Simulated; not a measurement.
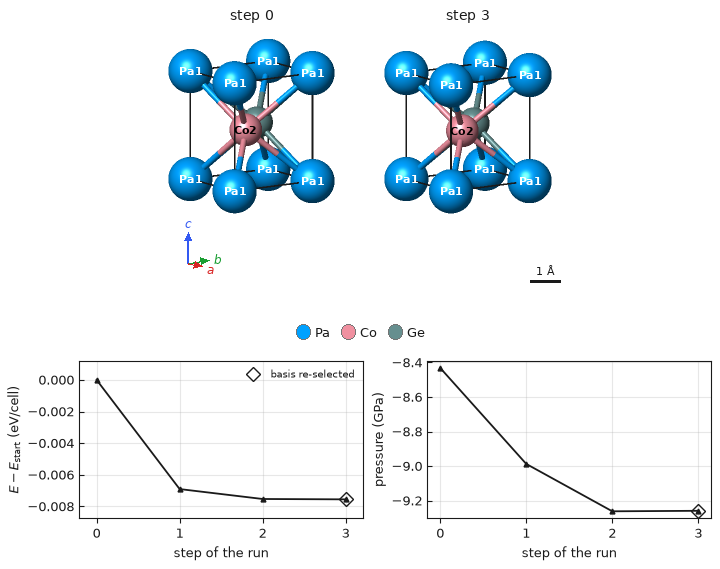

First and last geometry of a relaxation of a crystal of PaCoGe (built on the BaPtSb type) (coarse preliminary run), with the history of the run. A ball-and-stick model of the cell of the calculation, seen slightly off an axis.

Case: volume 17.969 Å^3/atom.

Level of theory: DFT LDA, scalar-relativistic, plane waves, PAW. (plane-wave cutoff 420 eV; k-point mesh 6 × 6 × 4; occupations gaussian; smearing width 0.05 eV; collinear spin; cell relaxed at fixed volume; force threshold 0.04 eV/Å; at most 40 steps)

Question: Read the history and describe the run.

Answer: It converged. The atoms keep their places relative to the cell (all moves are under 0.005 Å). The drawn cell changes at constant volume: a = b 4.138 → 4.177 Å (+0.9 %), c 3.635 → 3.568 Å (−1.8 %). Among the contacts that change: Pa–Pa 3.635 → 3.568 Å, Co–Ge 2.389 → 2.411 Å. The space group stays P-6m2 (No. 187). After 2 accepted moves (3 points after the start) the energy has fallen by 7.6 meV per cell of the calculation. All forces vanish by symmetry, so only the cell relaxes. Pressure: −8.43 GPa at the start and −9.26 GPa at the end. At 1 point the geometry stayed and the basis and grid were re-selected for the new cell (energy shift of less than 0.05 meV per cell of the calculation at most each time). The program noted that the starting moments weren't kept. The run took roughly 80 core-seconds on a shared host.

Limits of the set-up: the k-point mesh is coarse for a cell with partly filled bands.
